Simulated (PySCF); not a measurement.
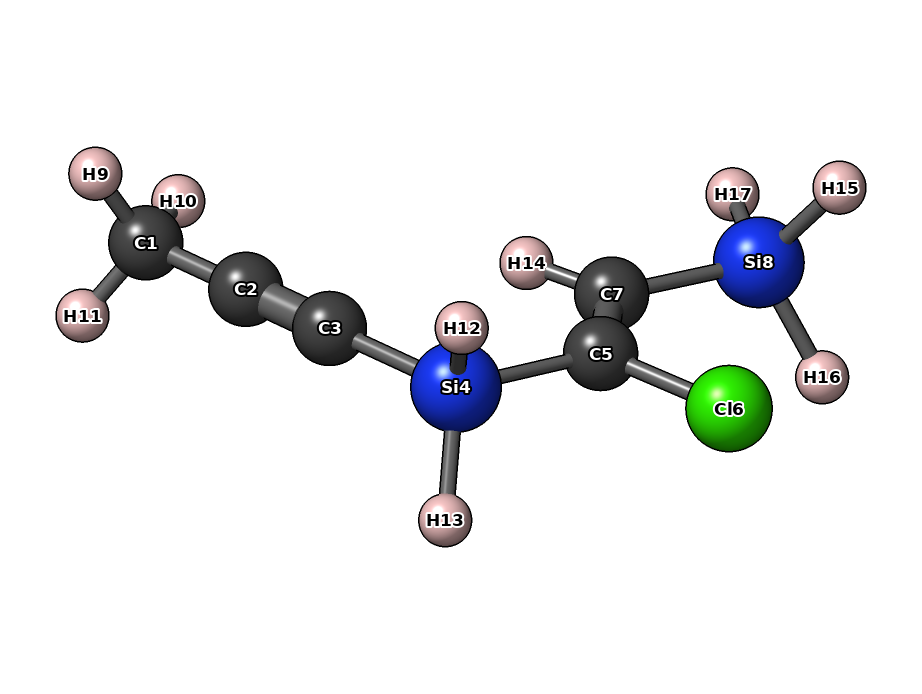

The thickness of each stick grows with its Mayer bond order. The computed structure is the end point of a PBE0-D3(BJ)/def2-SVP optimisation. No frequency run is at hand to confirm it as a minimum. Method: PBE0/pcSseg-1 (PySCF 2.14.0).

> Which bond between heavy atoms has the highest Mayer bond order?

C2–C3, 2.49, at a length of 1.220 Å.

> Which bond between heavy atoms has the lowest Mayer bond order?

Si4–C5, 0.78, at 1.885 Å.

List the Mayer bond orders of C1–C2, C2–C3, C3–Si4, Si4–C5, C5–Cl6, C5–C7, C7–Si8 (bonds between heavy atoms, one of each equivalent set). Atoms whose distances differ by more than 0.02 Å in this geometry are listed apart.

```csv
bond,Mayer order,length (Å)
C1–C2,1.18,1.450
C2–C3,2.49,1.220
C3–Si4,1.03,1.823
Si4–C5,0.78,1.885
C5–Cl6,1.03,1.754
C5–C7,1.89,1.339
C7–Si8,0.87,1.878
```

Cost: the PBE0/pcSseg-1 NMR shielding run behind this (17 atoms in its input) took 32 s on one thread of Arm Neoverse V2, with a peak memory of 1.1 GiB. The host was shared with other jobs.
